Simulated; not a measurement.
**Ir: a trial structure relaxed**

Where does Ir go from the start given, Se type (P3_221, No. 154)?

Computed with an electronic-structure code (DFT PBE, scalar-relativistic, plane waves, PAW, unless a step's input says otherwise).

## Step 1: The system as given

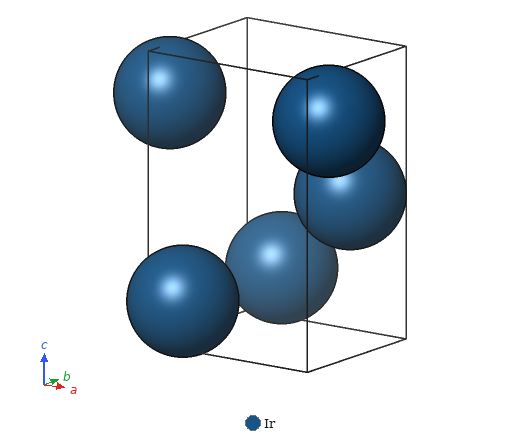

Start, viewed slightly off an axis; iridium blue. Atoms on the faces are drawn again on the opposite ones.

As a file:

```
CELL_PARAMETERS angstrom
3.53983 0.00000 0.00000
-1.76991 3.06558 0.00000
0.00000 0.00000 4.02285
ATOMIC_POSITIONS crystal
Ir 0.21700 0.00000 0.16667
Ir 0.00000 0.21700 0.83333
Ir 0.78300 0.78300 0.50000
```

## Step 2: Probe: one point at the start

input.yaml

```yaml
crystal:
  lattice:
    - [3.5398298123, 0.0, 0.0]
    - [-1.7699149062, 3.0655825426, 0.0]
    - [0.0, 0.0, 4.0228537489]
  atoms:
    - { symbol: Ir, position: [0.217, 0.0, 0.1666666667] }
    - { symbol: Ir, position: [0.0, 0.217, 0.8333333333] }
    - { symbol: Ir, position: [0.783, 0.783, 0.5] }
basis:
  ecutwfc: 420
kpoints:
  mp_grid: { grid: [6, 6, 4] }
hamiltonian:
  xc: pbe
scf:
  occupations: { method: gaussian, width: 0.1 }
  lower_state_search: "off"
output:
  forces: true
  stress: true
  eigenvalues: true
```

Standard output, cut to the lines that bear on the results:

```text
Warning: RAYON_NUM_THREADS=1 ignored (pool sized by the plan → 1); use --threads N
[...]
Pseudopotentials: kind: paw
Pseudopotential: Ir, paw, valence charge 17, recommended cutoff 420 eV (normal), Ir.paw
Functional definition: PBE
[...]
Crystal: 3 atoms, lattice volume = 43.655 Å³
Basis set: ecut = 420 eV, 847 PW (Γ), exchange–correlation on 48×48×54 points (8 copies of the dense FFT grid, shifted against one another)
Bands: 31, of which v1, the nominal top of the filled ones, is band 26 counted from 1 (25 counted from 0)
Symmetry: 6 space group operations
Space group: P3221 (ITA 154), of the structure as read, at distance tolerance 3.5e-5 Å
k-points: 24 of 144 (time reversal used)
[...]
SCF iter   1: F=—  HF=-35787.517241 eV  |F-HF|=—  |Δ(HF+E_count)|=         —  Δρ=2.20e-2  dr2=8.81e-2  ethr=1.77e-3  ⟨swp⟩=5.2  Hψ=2967  notcnv=0
[...]
SCF iter   6: F=-35787.517855 eV  HF=-35787.517855 eV  |F-HF|=1.17e-8  |Δ(HF+E_count)|=   4.18e-7  Δρ=1.31e-5  dr2=5.51e-8  ethr=1.96e-10  ⟨swp⟩=6.3  Hψ=3343  notcnv=0
[...]
SCF converged after 6 iterations
Free energy (F): -35787.517855 eV
[...]
E sigma→0 (E₀):  -35787.510093 eV
Entropy (-TS):   -0.015523 eV (-5.174 meV/atom)
Fermi energy:    25.683715 eV
[...]
--- Forces (eV/Å), atoms counted from 1 ---
  atom   1  Ir    35.14948609     0.00000000     0.00000000
  atom   2  Ir   -17.57474305    30.44034788    -0.00000000
  atom   3  Ir   -17.57474305   -30.44034788    -0.00000000
[...]
--- Stress (GPa, compression-positive) ---
      161.683869       0.000000       0.000000
        0.000000     161.683869      -0.000000
        0.000000      -0.000000     346.976683
  P = ⅓ Tr σ = 223.4481 GPa (2234.481 kbar)
--- Band table (eV; the first three rows and the last of 24) ---
[...]
```

Wall time 3.3 s (1 thread of an x86-64 CPU, shared host); peak memory 0.37 GiB.

The probe gives pressure 223.4 GPa, largest force 35.15 eV/Å, gap on this mesh none (metal). Stress or forces are large, so a loose relaxation on a coarse mesh comes first.

## Step 3: Rough relaxation on the coarse mesh

input.yaml: that of step 2 with these lines changed.

```diff
@@ -22 +22,6 @@
   eigenvalues: true
+relax:
+  adjacent_minimum: "off"
+  f_tol: 0.04
+  max_steps: 70
+  cell: { stress_tol: 0.4 }
```

Standard output:

```text
Warning: RAYON_NUM_THREADS=1 ignored (pool sized by the plan → 1); use --threads N
Engine: dft, x86_64-unknown-linux-gnu
[... 3 set-up lines as earlier in the session ...]
  parameter kappa = 0.804
  parameter beta = 0.06672455060314922
  exchange = pbe_x(kappa = kappa, mu = beta*pi^2/3)
  correlation = pbe_c(beta = beta)
Crystal: 3 atoms, lattice volume = 43.655 Å³
Basis set: ecut = 420 eV, 847 PW (Γ), exchange–correlation on 48×48×54 points (8 copies of the dense FFT grid, shifted against one another)
Bands: 31, of which v1, the nominal top of the filled ones, is band 26 counted from 1 (25 counted from 0)
[... 2 set-up lines as earlier in the session ...]
k-points: 24 of 144 (time reversal used)
Non-local potential: Ir, projectors of the file, l = 0: 3, l = 1: 2, l = 2: 2, l = 3: 1
PAW form: soft (Blöchl's): semilocal exchange-correlation on the pseudo side does not see the compensation charge
PAW one-centre angular grid: Ir, 590 points (default); XC on 64 Gauss nodes
Initial density: superposition of atomic densities (neutral atoms: chi_scale 0, normalization atom), corrected by the library's trained network
Initial wavefunctions: pseudopotential atomic-orbital guess
Functional: x = pbe(κ = 0.804, μ = 0.2195149727645171), c = pbe(β = 0.06672455060314922)
SCF iter   1: F=—  HF=-35787.517241 eV  |F-HF|=—  |Δ(HF+E_count)|=         —  Δρ=2.20e-2  dr2=8.81e-2  ethr=1.77e-3  ⟨swp⟩=5.2  Hψ=2967  notcnv=0
preconditioner: auto → Kerker (q_TF=auto, 2.800 Å⁻¹)  [metal: Δε(μ)=0.017 eV  Ē_g=9.136 eV  σ=0.100 eV  W_gap=0.10  n_scr=20 (ndim 8)  ℏωp=29.2 eV  f_vac=0.000  D(μ)=3.26/eV (n_scr^D=28)]
SCF iter   2: F=—  HF=-35787.524887 eV  |F-HF|=—  |Δ(HF+E_count)|=   7.65e-3  Δρ=1.27e-2  dr2=3.02e-2  ethr=1.73e-4  ⟨swp⟩=1.0  Hψ=936  notcnv=0
SCF iter   3: F=—  HF=-35787.517811 eV  |F-HF|=—  |Δ(HF+E_count)|=   7.08e-3  Δρ=1.21e-3  dr2=3.93e-4  ethr=5.92e-5  ⟨swp⟩=2.2  Hψ=1079  notcnv=0
SCF iter   4: F=—  HF=-35787.517833 eV  |F-HF|=—  |Δ(HF+E_count)|=   2.17e-5  Δρ=3.21e-4  dr2=3.39e-5  ethr=7.71e-7  ⟨swp⟩=2.3  Hψ=1195  notcnv=0
SCF iter   5: F=—  HF=-35787.517854 eV  |F-HF|=—  |Δ(HF+E_count)|=   2.12e-5  Δρ=7.08e-5  dr2=1.62e-6  ethr=6.65e-8  ⟨swp⟩=1.5  Hψ=872  notcnv=0
SCF iter   6: F=-35787.517855 eV  HF=-35787.517855 eV  |F-HF|=1.16e-8  |Δ(HF+E_count)|=   4.18e-7  Δρ=1.32e-5  dr2=5.51e-8  ethr=1.96e-10  ⟨swp⟩=6.3  Hψ=3333  notcnv=0
SCF 1 converged in 6 iterations: F = -35787.517855 eV  dr2 = 5.51e-8
relax step   1: F+E_penalty+E_count = -35787.51785489 eV  Δ(F+E_penalty+E_count) = +0.000e0 eV  max|allowed force component| = 3.515e1 eV/Å  Δτ_max = 0.0000 Å  P = +223.448 GPa  Ω = 43.655 Å³  (6 SCF iters, dr2 threshold 1.00e-7 eV, accepted)
Crystal: 3 atoms, lattice volume = 47.709 Å³
Basis set: ecut = 420 eV, 927 PW (Γ), exchange–correlation on 48×48×54 points (8 copies of the dense FFT grid, shifted against one another)
Initial density: handed on by an earlier stage of this run
Initial wavefunctions: those handed on with the density
iter 1 solved again at ethr=1.12e-3 eV; its pass at ethr=3.10e-3 eV (dr2=5.70e-1 eV) is discarded
SCF iter   1: F=—  HF=-35801.241432 eV  |F-HF|=—  |Δ(HF+E_count)|=         —  Δρ=3.80e-2  dr2=5.70e-1  ethr=1.12e-3  ⟨swp⟩=1.0  Hψ=3794  notcnv=0
preconditioner: auto → Kerker (q_TF=auto, 2.759 Å⁻¹)  [metal: Δε(μ)=0.012 eV  Ē_g=7.063 eV  σ=0.100 eV  W_gap=0.07  n_scr=20 (ndim 8)  ℏωp=27.9 eV  f_vac=0.000  D(μ)=5.27/eV (n_scr^D=70)]
SCF iter   2: F=—  HF=-35801.193235 eV  |F-HF|=—  |Δ(HF+E_count)|=   4.82e-2  Δρ=2.09e-2  dr2=1.88e-1  ethr=1.12e-3  ⟨swp⟩=2.0  Hψ=862  notcnv=0
SCF iter   3: F=—  HF=-35801.156021 eV  |F-HF|=—  |Δ(HF+E_count)|=   3.72e-2  Δρ=2.18e-3  dr2=1.97e-3  ethr=3.68e-4  ⟨swp⟩=2.1  Hψ=1202  notcnv=0
SCF iter   4: F=—  HF=-35801.155936 eV  |F-HF|=—  |Δ(HF+E_count)|=   8.49e-5  Δρ=4.78e-4  dr2=1.25e-4  ethr=3.87e-6  ⟨swp⟩=2.8  Hψ=1247  notcnv=0
SCF iter   5: F=—  HF=-35801.155894 eV  |F-HF|=—  |Δ(HF+E_count)|=   4.23e-5  Δρ=1.32e-4  dr2=7.09e-6  ethr=2.46e-7  ⟨swp⟩=2.1  Hψ=1068  notcnv=0
SCF iter   6: F=-35801.155895 eV  HF=-35801.155895 eV  |F-HF|=5.87e-8  |Δ(HF+E_count)|=   1.56e-6  Δρ=2.39e-5  dr2=1.89e-7  ethr=5.88e-10  ⟨swp⟩=3.7  Hψ=3102  notcnv=0
SCF 2 converged in 6 iterations: F = -35801.155895 eV  dr2 = 1.89e-7
relax step   2: F+E_penalty+E_count = -35801.15589520 eV  Δ(F+E_penalty+E_count) = -1.364e1 eV  max|allowed force component| = 5.956e0 eV/Å  Δτ_max = 0.1943 Å  P = +46.262 GPa  Ω = 47.709 Å³  energy of the carried Pulay correction = -3.688e-3 eV  (6 SCF iters, dr2 threshold 3.00e-7 eV, accepted)
Crystal: 3 atoms, lattice volume = 51.460 Å³
Basis set: ecut = 420 eV, 1023 PW (Γ), exchange–correlation on 48×48×54 points (8 copies of the dense FFT grid, shifted against one another)
iter 1 solved again at ethr=1.98e-4 eV; its pass at ethr=3.10e-3 eV (dr2=1.01e-1 eV) is discarded
SCF iter   1: F=—  HF=-35802.658872 eV  |F-HF|=—  |Δ(HF+E_count)|=         —  Δρ=1.65e-2  dr2=1.02e-1  ethr=1.98e-4  ⟨swp⟩=1.0  Hψ=3348  notcnv=0
preconditioner: auto → Kerker (q_TF=auto, 2.724 Å⁻¹)  [metal: Δε(μ)=0.029 eV  Ē_g=6.195 eV  σ=0.100 eV  W_gap=0.16  n_scr=20 (ndim 8)  ℏωp=26.9 eV  f_vac=0.000  D(μ)=7.04/eV (n_scr^D=108)]
SCF iter   2: F=—  HF=-35802.644231 eV  |F-HF|=—  |Δ(HF+E_count)|=   1.46e-2  Δρ=8.99e-3  dr2=3.39e-2  ethr=1.98e-4  ⟨swp⟩=1.0  Hψ=744  notcnv=0
SCF iter   3: F=—  HF=-35802.637345 eV  |F-HF|=—  |Δ(HF+E_count)|=   6.89e-3  Δρ=1.09e-3  dr2=4.88e-4  ethr=6.65e-5  ⟨swp⟩=2.0  Hψ=1068  notcnv=0
SCF iter   4: F=—  HF=-35802.637301 eV  |F-HF|=—  |Δ(HF+E_count)|=   4.37e-5  Δρ=2.79e-4  dr2=4.97e-5  ethr=9.57e-7  ⟨swp⟩=2.2  Hψ=1209  notcnv=0
SCF iter   5: F=—  HF=-35802.637143 eV  |F-HF|=—  |Δ(HF+E_count)|=   1.58e-4  Δρ=7.79e-5  dr2=2.55e-6  ethr=9.75e-8  ⟨swp⟩=2.2  Hψ=1068  notcnv=0
SCF iter   6: F=-35802.637144 eV  HF=-35802.637144 eV  |F-HF|=3.75e-8  |Δ(HF+E_count)|=   5.52e-7  Δρ=1.50e-5  dr2=7.03e-8  ethr=5.88e-10  ⟨swp⟩=5.3  Hψ=2908  notcnv=0
SCF 3 converged in 6 iterations: F = -35802.637144 eV  dr2 = 7.03e-8
relax step   3: F+E_penalty+E_count = -35802.63714366 eV  Δ(F+E_penalty+E_count) = -1.481e0 eV  max|allowed force component| = 1.781e0 eV/Å  Δτ_max = 0.0825 Å  P = +4.790 GPa  Ω = 51.460 Å³  energy of the carried Pulay correction = -6.821e-3 eV  (6 SCF iters, dr2 threshold 3.00e-7 eV, accepted)
[... 11 lines left out ...]
relax step   4: F+E_penalty+E_count = -35802.84158869 eV  Δ(F+E_penalty+E_count) = -2.044e-1 eV  max|allowed force component| = 8.921e-1 eV/Å  Δτ_max = 0.0583 Å  P = -2.855 GPa  Ω = 51.843 Å³  energy of the carried Pulay correction = -7.128e-3 eV  (6 SCF iters, dr2 threshold 3.00e-7 eV, accepted)
[... 11 lines left out ...]
relax step   5: F+E_penalty+E_count = -35802.93785559 eV  Δ(F+E_penalty+E_count) = -9.627e-2 eV  max|allowed force component| = 5.745e-2 eV/Å  Δτ_max = 0.0672 Å  P = +0.366 GPa  Ω = 50.866 Å³  energy of the carried Pulay correction = -6.341e-3 eV  (6 SCF iters, dr2 threshold 3.00e-7 eV, accepted)
[... 12 lines left out ...]
relax step   6: F+E_penalty+E_count = -35802.95927592 eV  Δ(F+E_penalty+E_count) = -2.142e-2 eV  max|allowed force component| = 1.172e-3 eV/Å  Δτ_max = 0.0093 Å  P = -0.192 GPa  Ω = 50.878 Å³  energy of the carried Pulay correction = -6.352e-3 eV  (6 SCF iters, dr2 threshold 3.00e-7 eV, accepted)
[... 13 lines left out ...]
relax step   7: F+E_penalty+E_count = -35802.95856498 eV  Δ(F+E_penalty+E_count) = +7.109e-4 eV  max|allowed force component| = 1.132e-4 eV/Å  Δτ_max = 0.0001 Å  P = -0.088 GPa  Ω = 50.755 Å³  energy of the carried Pulay correction = -6.251e-3 eV  (6 SCF iters, dr2 threshold 3.00e-7 eV, rejected (line search))
[... 11 lines left out ...]
relax step   8: F+E_penalty+E_count = -35802.96131335 eV  Δ(F+E_penalty+E_count) = -2.037e-3 eV  max|allowed force component| = 2.297e-4 eV/Å  Δτ_max = 0.0002 Å  P = -0.022 GPa  Ω = 50.798 Å³  energy of the carried Pulay correction = -6.286e-3 eV  (6 SCF iters, accepted)
Basis set: ecut = 420 eV, 999 PW (Γ), exchange–correlation on 50×50×60 points (8 copies of the dense FFT grid, shifted against one another)
Initial wavefunctions: pseudopotential atomic-orbital guess (no wavefunctions were taken with the density)
iter 1 solved again at ethr=8.65e-8 eV; its pass at ethr=3.10e-3 eV (dr2=4.41e-5 eV) is discarded
SCF iter   1: F=—  HF=-35802.963123 eV  |F-HF|=—  |Δ(HF+E_count)|=         —  Δρ=9.13e-4  dr2=1.30e-5  ethr=8.65e-8  ⟨swp⟩=3.0  Hψ=4390  notcnv=0
preconditioner: auto → Kerker (q_TF=auto, 2.730 Å⁻¹)  [metal: Δε(μ)=0.029 eV  Ē_g=6.203 eV  σ=0.100 eV  W_gap=0.16  n_scr=20 (ndim 8)  ℏωp=27.1 eV  f_vac=0.000  D(μ)=5.02/eV (n_scr^D=70)]
SCF iter   2: F=—  HF=-35802.963965 eV  |F-HF|=—  |Δ(HF+E_count)|=   8.42e-4  Δρ=4.66e-4  dr2=3.44e-6  ethr=2.55e-8  ⟨swp⟩=1.0  Hψ=744  notcnv=0
SCF iter   3: F=—  HF=-35802.964255 eV  |F-HF|=—  |Δ(HF+E_count)|=   2.89e-4  Δρ=5.70e-6  dr2=3.37e-9  ethr=6.74e-9  ⟨swp⟩=1.0  Hψ=744  notcnv=0
iter 4 did not close the SCF: its close was put off for the readings that it lacked (scf_convergence_deferred on its scf_iter line)
SCF iter   4: F=-35802.964255 eV  HF=-35802.964255 eV  |F-HF|=2.26e-10  |Δ(HF+E_count)|=   9.37e-9  Δρ=1.30e-6  dr2=6.69e-10  ethr=6.61e-12  ⟨swp⟩=2.0  Hψ=1361  notcnv=0
iter 5 did not close the SCF: its close was put off for the readings that it lacked (scf_convergence_deferred on its scf_iter line)
SCF iter   5: F=-35802.964255 eV  HF=-35802.964255 eV  |F-HF|=5.82e-11  |Δ(HF+E_count)|=  2.18e-11  Δρ=4.95e-7  dr2=1.20e-10  ethr=1.31e-12  ⟨swp⟩=2.5  Hψ=1012  notcnv=0
SCF iter   6: F=-35802.964255 eV  HF=-35802.964255 eV  |F-HF|=7.28e-12  |Δ(HF+E_count)|=  2.91e-11  Δρ=7.50e-8  dr2=3.28e-12  ethr=1.00e-12  ⟨swp⟩=2.0  Hψ=2173  notcnv=0
SCF 9 converged in 6 iterations: F = -35802.964255 eV  dr2 = 3.28e-12
relax step   9: F+E_penalty+E_count = -35802.96425460 eV  Δ(F+E_penalty+E_count) = -2.941e-3 eV  max|allowed force component| = 2.294e-4 eV/Å  Δτ_max = 0.0000 Å  P = -0.019 GPa  Ω = 50.798 Å³  stress off target by 6.11e-2 GPa  SCF on the basis re-selected at this cell (its energy is not comparable with the rows above)  (6 SCF iters)
basis re-selected at this cell: Δ(F+E_penalty+E_count) = -2.941e-3 eV, ΔP = +0.003 GPa vs the last step (what re-selecting the basis moved, of the pressure what is left beyond the Pulay correction that the steps carried, after the strain that the cell walked since its last selection, with what the two solves' SCF thresholds leave and, on support functions, any second-order correction that the steps lacked; it is no measure of the basis error at this ecutwfc). The dense FFT grid was sized anew with the basis: this SCF ran on 25×25×30 points, the steps before it on 24×24×27, so part of this shift can come from that change (see relax.cell in the input reference). This SCF's stress stands 6.11e-2 GPa from its target on what of the cell is left free (relax.cell.stress_tol is 4.00e-1 GPa) and its largest allowed force component is 2.29e-4 eV/Å (relax.f_tol is 4.00e-2 eV/Å): within both
SCF converged after 6 iterations
Free energy (F): -35802.964255 eV
Harris-Foulkes:  -35802.964255 eV  (|F-HF|=7.28e-12)
Internal energy: -35802.939151 eV  (E = F + TS)
E sigma→0 (E₀):  -35802.951703 eV
Entropy (-TS):   -0.025104 eV (-8.368 meV/atom)
Fermi energy:    20.216529 eV
--- Per-component energies (eV) ---
  E_band       = -484.825062
  E_kinetic    = 1864.278879
  E_local      = -4058.250165  (includes V_loc(G=0)·N_el)
  E_nonlocal   = 223.135369
  E_hartree    = 1539.255808
  E_xc         = -799.907920
  E_vxc        = -894.850288  (∫ρ·V_xc dr)
  E_paw        = -27671.491487  (= ΣΔE_a)
  E_vpaw       = -697.650775  (= ΣTr[D̂ρ^β])
  E_aug_tail   = 0.000205  (compensation charges beyond the density's cutoff)
  E_ewald      = -6899.959840
  E_smearing   = -0.025104  (= −TS)
  E_closure    = 0.000000  (closes the sum)
  Σ components = -35802.964255   (vs F -35802.964255, Δ=0.00e0)
--- Forces (eV/Å), atoms counted from 1 ---
  atom   1  Ir    -0.00022944    -0.00000000     0.00000000
  atom   2  Ir     0.00011472    -0.00019870     0.00000000
  atom   3  Ir     0.00011472     0.00019870    -0.00000000
  max |Σ_I F_I| component: 4.52e-21 eV/Å
--- Stress (GPa, compression-positive) ---
       -0.058948      -0.000000      -0.000000
       -0.000000      -0.058948       0.000000
        0.000000      -0.000000       0.061120
  P = ⅓ Tr σ = -0.0189 GPa (-0.189 kbar)
--- Band table (eV; the first three rows and the last of 24) ---
  k-point 0: bands = ["-71.8249", "-71.7221", "-71.7221", "-28.8003", "-28.8003", "-28.8003", "-28.8002", "-28.7783", "-28.7783", "-28.3858", "-28.3429", "-28.3429", "11.2532", "14.4513", "14.4513", "15.6626", "15.6626", "16.5897", "16.5898", "16.5898", "16.5898", "20.1068", "20.1070", "20.1070", "20.1071", "21.4949", "21.6516", "21.6516", "24.1402", "24.1402", "32.5111"]
  k-point 1: bands = ["-71.8156", "-71.7560", "-71.6976", "-28.9029", "-28.9029", "-28.8500", "-28.6667", "-28.6545", "-28.6545", "-28.4286", "-28.3862", "-28.3862", "11.9580", "14.8046", "14.8046", "15.4686", "15.4686", "15.5648", "15.5757", "17.2377", "17.2377", "18.8881", "18.8881", "20.5456", "21.0658", "21.2985", "21.2985", "22.4784", "22.4784", "28.9933", "30.5899"]
  k-point 2: bands = ["-71.7902", "-71.7902", "-71.6886", "-28.9397", "-28.9397", "-28.8744", "-28.5370", "-28.5370", "-28.5021", "-28.5021", "-28.5021", "-28.5021", "13.8399", "13.8399", "15.0532", "15.0532", "15.6097", "15.8330", "15.8330", "15.8330", "15.8331", "20.1369", "20.1369", "20.2312", "20.2313", "20.2313", "20.2314", "23.8555", "23.8555", "29.2940", "30.4659"]
  k-point 23: bands = ["-71.7561", "-71.7561", "-71.7561", "-29.0414", "-29.0413", "-29.0413", "-28.4607", "-28.4607", "-28.4607", "-28.4575", "-28.4575", "-28.4575", "15.9788", "15.9789", "15.9789", "16.3061", "16.3061", "16.3061", "16.6140", "16.6140", "16.6142", "17.8703", "17.8703", "17.8704", "20.2025", "20.2025", "20.2025", "23.5193", "23.5194", "23.5194", "26.4470"]
--- Relaxed structure (8 steps of the walk, 7 accepted, 1 SCFs on fresh bases) ---
  F+E_penalty+E_count = -35802.96425460 eV   max|allowed force component| = 2.294e-4 eV/Å   (the final SCF, on the basis selected at the relaxed cell)
  cell:  # Å, volume = 50.7975 Å³
    - [3.7199948798568427, 3.03368233527174e-11, 2.7388965800508792e-17]
    - [-1.8599974399546937, 3.2216100678888977, -1.3694482900254398e-17]
    - [3.112629973477109e-17, 2.5383633633870832e-28, 4.238645612957999]
  atoms:
    - { symbol: Ir, position: [0.33334105714733553, 7.169992704270091e-20, 0.1666666666666667] }
    - { symbol: Ir, position: [-6.24838982242073e-17, 0.33334105714733553, 0.8333333333333335] }
    - { symbol: Ir, position: [0.6666589428526645, 0.6666589428526644, 0.5000000000000001] }
```

Wall time 29 s (1 thread of an x86-64 CPU, shared host); peak memory 0.4 GiB.

The steps of the relaxation:

| step | energy from step 1 (eV/cell) | largest force component (eV/Å) | pressure (GPa) | volume (Å³) |
| --- | --- | --- | --- | --- |
| 1 | 0.0000 | 35.1495 | 223.45 | 43.65 |
| 2 | -13.6380 | 5.9561 | 46.26 | 47.71 |
| 3 | -15.1193 | 1.7815 | 4.79 | 51.46 |
| 4 | -15.3237 | 0.8921 | -2.85 | 51.84 |
| 5 | -15.4200 | 0.0574 | 0.37 | 50.87 |
| 6 | -15.4414 | 0.0012 | -0.19 | 50.88 |
| 7 | -15.4407 | 0.0001 | -0.09 | 50.75 |
| 8 | -15.4435 | 0.0002 | -0.02 | 50.80 |
| 9 | -15.4464 | 0.0002 | -0.02 | 50.80 |

Step 1 is the start. Step 9 repeats the geometry before it on a plane-wave basis chosen anew for that cell, so its energy need not be comparable with the rows above. The walk judges its steps with a correction for the finite basis (Pulay term) that this column leaves out, so accepted steps can climb here and lower ones be refused.

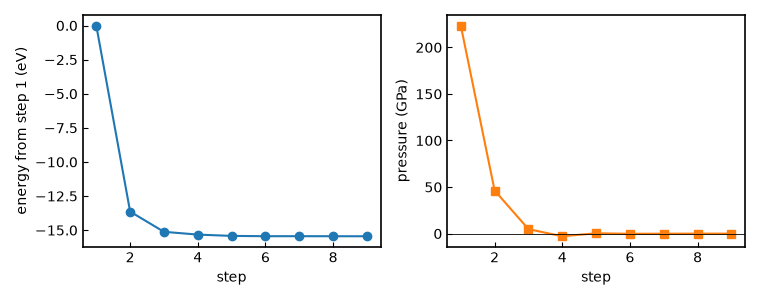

Energy and pressure along the relaxation.

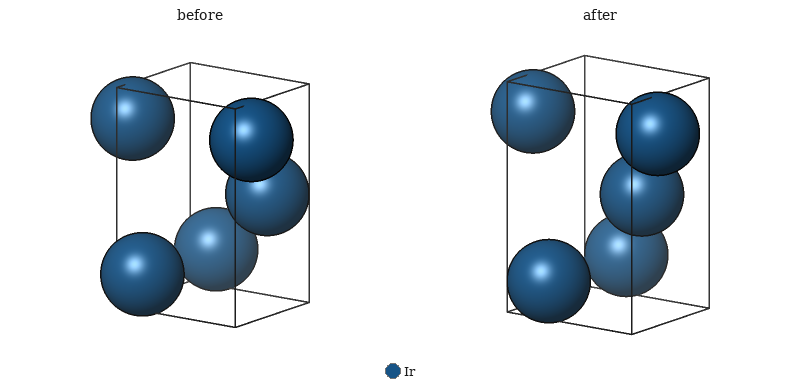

The structure before (left) and after (right) the relaxation, drawn at the same scale.

|  | before | after | change |
| --- | --- | --- | --- |
| a (Å) | 3.540 | 3.720 | +5.1 % |
| b (Å) | 3.540 | 3.720 | +5.1 % |
| c (Å) | 4.023 | 4.239 | +5.4 % |
| volume (Å³/atom) | 14.55 | 16.93 | +16.4 % |
| shortest distance (Å) | 1.889 | 2.571 | +36.1 % |
| space group (0.01 Å) | P3_221 | R-3m | changed |

(Continued in part 2 of 2.)
